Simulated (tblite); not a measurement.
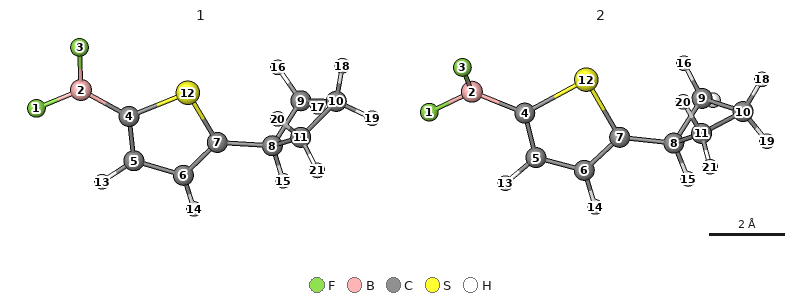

Two geometries of C8H9BF2S, drawn at one scale. One is the start of a relaxation, the other its converged end. Style: ball-and-stick. Shown from a free direction.

Theory: GFN2-xTB geometry optimisation, gas phase (tblite). 

**Which of the two is the end point?**

Structure 1 is the relaxed one. Over 85 geometry steps the energy falls by 1.846 eV. F3 moves most after the best rigid fit: 0.82 Å. Largest moves by element: F 0.82 Å, H 0.71 Å, C 0.36 Å, S 0.36 Å, B 0.30 Å. Near-neighbour distances that change, for instance: C7–S12 1.916 → 1.726 Å, C4–S12 1.917 → 1.742 Å, F1–B2 1.458 → 1.325 Å, B2–F3 1.443 → 1.323 Å. Among the angles between lasting bonds that change: C7–C8–H15 116.8° → 109.0°, H18–C10–H19 116.6° → 109.1°, H20–C11–H21 116.5° → 109.2°. Groups turn about B2–C4 by about 30°.

The GFN2-xTB geometry optimisation behind this (21 atoms in its input) took 0.7 s of wall time on one thread of Arm Neoverse V2, with a peak memory of 0.18 GiB. The host was shared with other jobs, which can slow a run.
